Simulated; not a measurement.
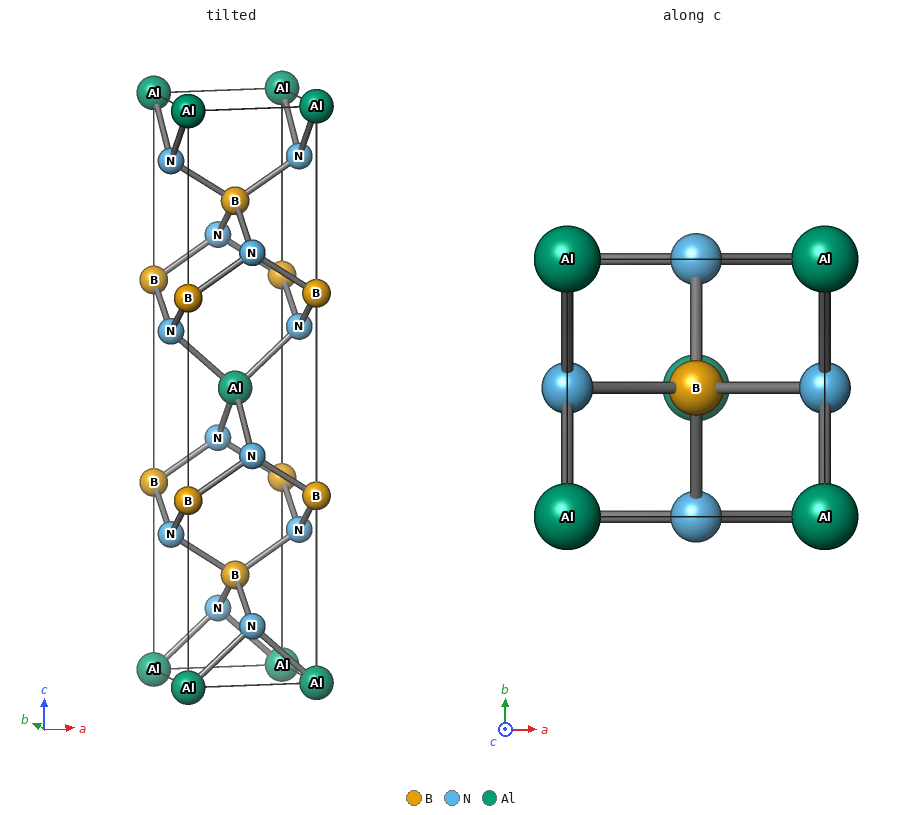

Crystal structure, ball-and-stick style, seen slightly off an axis and along the c axis. The edges of the conventional unit cell are marked.

AlB₂N₃, space group I-4m2 (No. 119), a = 2.711 Å, b = 2.711 Å, c = 11.889 Å, α = 90.00°, β = 90.00°, γ = 90.00°. The structure was taken from a structure type filled with these elements by a generator (whether the compound takes this form wasn't checked). Earlier steps of the study may have refined or changed the cell and positions. It went into a calculation with the program.

This one geometry was computed with an electronic-structure code (DFT, plane waves, PAW) at four levels of theory: r2SCAN, HSE06, PBE and PBE0. It was relaxed beforehand with r2SCAN.

Which level gives the highest pressure at this volume, and what does that say about its equilibrium volume?

Answer. Highest: PBE (4.7 GPa), which points to the largest equilibrium volume. Lowest, with the smallest volume: HSE06 (-2.9 GPa) and PBE0 (-2.9 GPa). Levels within 0.5 GPa of each other can't be told apart.

How does the band gap change with the level of theory?

Answer. PBE: a gap of 3.26 eV, indirect; r2SCAN: a gap of 3.83 eV, indirect; HSE06: a gap of 4.55 eV, indirect; PBE0: a gap of 5.31 eV, indirect.

Collect the results in a table.

Answer.
| level | cutoff (eV) | k-mesh of the run's cell | gap (eV) | pressure (GPa) |
| --- | --- | --- | --- | --- |
| r2SCAN | 500 | 12×12×12 | 3.83 | 0.0 |
| HSE06 | 420 | 8×8×8 | 4.55 | -2.9 |
| PBE | 420 | 12×12×12 | 3.26 | 4.7 |
| PBE0 | 420 | 8×8×8 | 5.31 | -2.9 |

Gaps are taken on the k-mesh, the band path or extra points of each run.

Wall time of the runs with 6 atoms in the input: PBE band structure, 15 s; r2SCAN single point, 22 s; PBE0 single point, 8.4 min; HSE06 single point, 8.6 min. They ran on 4 threads of Intel Xeon at 2.5 GHz (Skylake/Cascade Lake). Launch command: `dft run input.yaml --threads 4 --pin off --max-ram 6451MiB --backend cpu --events-out ev --progress --plain --runs-dir out`. This isn't a like-for-like benchmark. The hosts were shared with other jobs. The program was a development build.
